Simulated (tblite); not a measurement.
**CH3FSSi: energy and gradient calculation**

CH3FSSi, multiplicity 3, SMILES F[SiH2]C=S, computed with IPEA1-xTB, U-SCC (tblite 0.8.0).

The geometry is that of the parent species in another charge or spin state. The geometry comes from this level: GFN2-xTB.

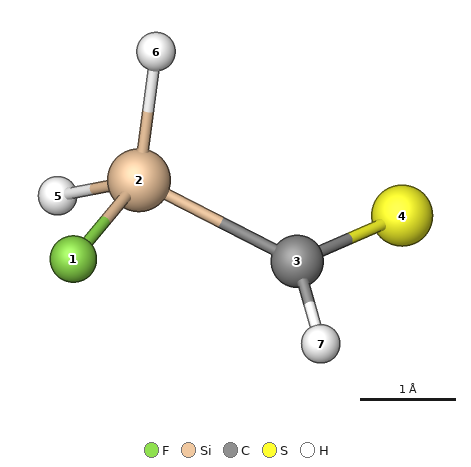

*The input geometry (ball-and-stick view, seen at a tilt; atoms are numbered from 1 in the order of the input).*

## The input (script.py)
```python
import json
import numpy as np
from tblite.interface import Calculator
from tblite.interface import symbols_to_numbers

symbols = list(map(str, np.loadtxt("input.xyz", skiprows=2, usecols=0, dtype=str, ndmin=1)))
numbers = np.array(symbols_to_numbers(symbols))
positions = np.loadtxt("input.xyz", skiprows=2, usecols=(1, 2, 3), ndmin=2) / 0.5291772

calc = Calculator("IPEA1-xTB", numbers, positions, charge=0, uhf=2)
calc.set("verbosity", 0)
calc.set("accuracy", 0.1)
calc.add("spin-polarization", 1.0)
result = calc.singlepoint()

print(f"Total energy: {result.get('energy'):.8f} Eh")
eps = np.atleast_2d(result.get("orbital-energies")) * 27.211386
occ = np.atleast_2d(result.get("orbital-occupations"))
filled = occ.sum(axis=0) if eps.shape[0] == 1 else occ[0]
homo = np.nonzero(filled > 0.5)[0].max()
print(f"HOMO {eps[0, homo]:.4f} eV")
if homo + 1 < eps.shape[1]:
    print(f"LUMO {eps[0, homo + 1]:.4f} eV, gap {eps[0, homo + 1] - eps[0, homo]:.4f} eV")
mu = result.get("dipole") * 2.541746
print(f"Dipole moment: {np.linalg.norm(mu):.4f} D, components " + " ".join(f"{c:.4f}" for c in mu))
q = result.get("charges")
g = result.get("gradient")
print("atom     charge      dE/dx        dE/dy        dE/dz   (Eh/bohr)")
for i, s in enumerate(symbols):
    print(f"{s:<2}{i + 1:<3} {q[i]:9.4f} {g[i, 0]:12.7f} {g[i, 1]:12.7f} {g[i, 2]:12.7f}")
print(f"gradient norm {np.linalg.norm(g):.6f} Eh/bohr")
out = {k: np.asarray(result.get(k)).tolist() for k in ("energy", "gradient", "charges", "dipole", "orbital-energies", "orbital-occupations")}
out.update(symbols=symbols, positions=(positions * 0.529177210903).tolist())
json.dump(out, open("results.json", "w"))
```

## File input.xyz
```
7
start geometry
F     -1.757750     0.877590     0.070740
Si    -0.153660     0.793820    -0.022400
C      0.223200    -1.057950     0.025400
S      1.719840    -1.679560    -0.007800
H      0.212850     1.365560    -1.306030
H      0.361430     1.461750     1.159630
H     -0.605920    -1.761210     0.080470
```

Hardware: 1 thread of Intel Xeon @ 2.70GHz, 189 GiB of memory available, shared host.

Launched with:
```bash
python script.py
```

## What the program printed
```
Total energy: -15.12014632 Eh
HOMO -9.1169 eV
LUMO -5.3158 eV, gap 3.8011 eV
Dipole moment: 0.2606 D, components 0.2441 -0.0801 -0.0436
atom     charge      dE/dx        dE/dy        dE/dz   (Eh/bohr)
F 1     -0.1764   -0.0128945   -0.0009818    0.0009327
Si2      0.2763    0.0026259    0.0161732   -0.0007989
C 3     -0.0478    0.0560579   -0.0375849   -0.0010205
S 4     -0.0556   -0.0495188    0.0182537    0.0013003
H 5     -0.0423    0.0019920    0.0026313   -0.0131637
H 6     -0.0422    0.0034908    0.0037746    0.0125911
H 7      0.0880   -0.0017534   -0.0022662    0.0001589
gradient norm 0.090320 Eh/bohr
```

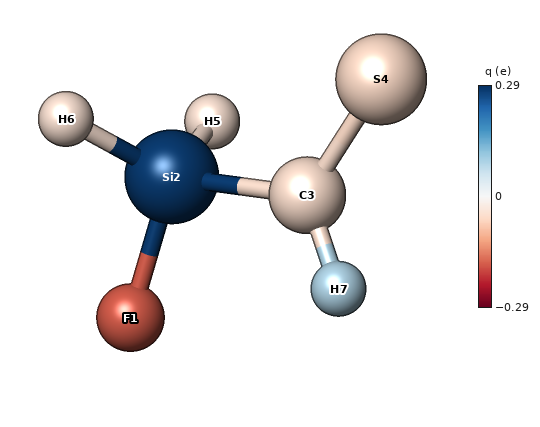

*Mulliken charges, as the colour of each atom (ball-and-stick view, seen at a tilt; atoms are numbered from 1 in the order of the input).*

By element: F −0.18, Si +0.28, C −0.05, S −0.06 and H −0.04 to +0.09 e.

## Summary

- outcome: converged
- total energy: −15.120146 hartree
- basis functions: 34
- largest force: 3.471 eV/Å
- dipole moment: 0.26 D
- peak memory: 0.067 GiB

Run time: the tblite run behind this (7 atoms in its input) took 0.21 s of wall time on one thread of Intel Xeon at 2.7 GHz. The machine was shared with other jobs.
